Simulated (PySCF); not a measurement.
## Electronic structure of C4H10OSi in real space

| atom | x (Å) | y (Å) | z (Å) |
| --- | --- | --- | --- |
| C | 0.9548 | 0.9896 | -0.6668 |
| C | 1.5927 | -0.0620 | 0.2507 |
| Si | 0.1877 | -1.0023 | 1.1100 |
| C | -1.2683 | -0.7700 | -0.0727 |
| C | -1.3936 | 0.7158 | -0.4446 |
| O | -0.2533 | 1.4852 | -0.1344 |
| H | 0.7816 | 0.5687 | -1.6772 |
| H | 1.6178 | 1.8595 | -0.7935 |
| H | 2.2303 | 0.4213 | 1.0082 |
| H | 2.2380 | -0.7495 | -0.3199 |
| H | -0.1040 | -0.4450 | 2.4656 |
| H | 0.5062 | -2.4568 | 1.2665 |
| H | -2.2116 | -1.1570 | 0.3421 |
| H | -1.0456 | -1.3883 | -0.9595 |
| H | -1.6360 | 0.8272 | -1.5210 |
| H | -2.2120 | 1.1815 | 0.1237 |

Geometry: PBE0-D3(BJ)/def2-SVP.

Method: CAM-B3LYP/def2-SVPD, SCF density, gas phase in PySCF 2.14.0.

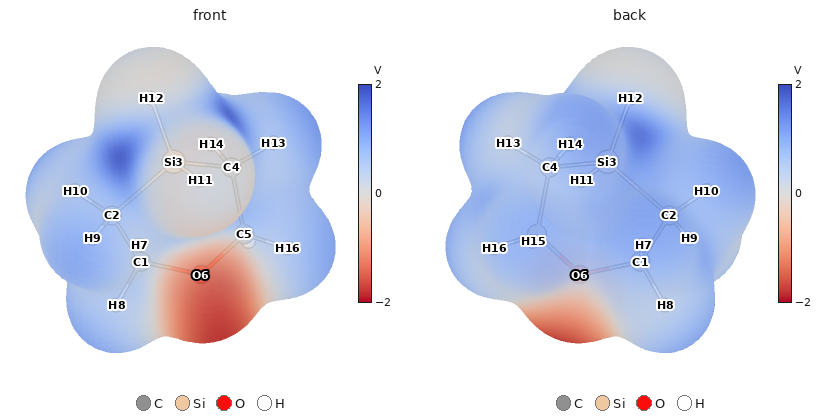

Figure 1. The electrostatic potential painted on the density surface at 0.004 e/bohr³, seen from the front and from behind; red is negative and blue positive.

Q: Where is the surface potential most negative and most positive?

A: The most negative region (about −1.8 V) lies over O6, the most positive (about +1.7 V) over Si3. O6 is a likely acceptor of a hydrogen bond.

Q: How polar is the molecule by this calculation?

A: Its dipole moment is 1.41 D.

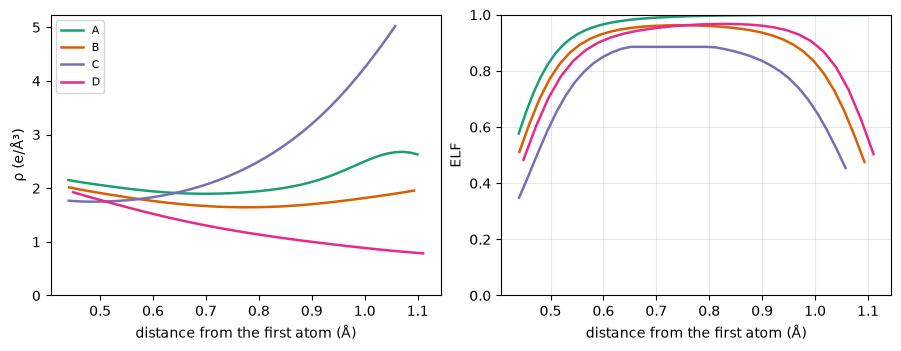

Figure 2. Electron density and ELF along straight lines between neighbouring atoms. The curves leave out the atomic cores.

Q: Which curve belongs to which contact (C–C, C–H, C–O and C–Si)? The first atom named is at distance zero.

A: Curve A: C–H (1.10 Å): ρ at the midpoint is about 2 e/Å³; the ELF climbs to about 1 towards the hydrogen, as it does in any bond to H (a covalent bond by its length). Curve B: C–C (1.53 Å): ρ at the midpoint is about 1.6 e/Å³; the ELF peaks at about 0.95 between the atoms, as expected for localised, covalent bonding. Curve C: C–O (1.41 Å): the density is about 2.1 e/Å³ at the midpoint, with its minimum of 1.7 e/Å³ about 0.5 Å from C; the ELF peaks at about 0.90 between the atoms; a polar covalent bond. Curve D: C–Si (1.89 Å): ρ at the midpoint is about 0.95 e/Å³; the ELF peaks at about 0.95 between the atoms: a covalent bond.

Time and hardware: the TDDFT CAM-B3LYP/def2-SVPD run behind this (16 atoms in its input) needed 5.1 min (wall time) on one thread of Arm Neoverse N1, with a peak memory of 1.1 GiB. The host was shared, so the time is rough.
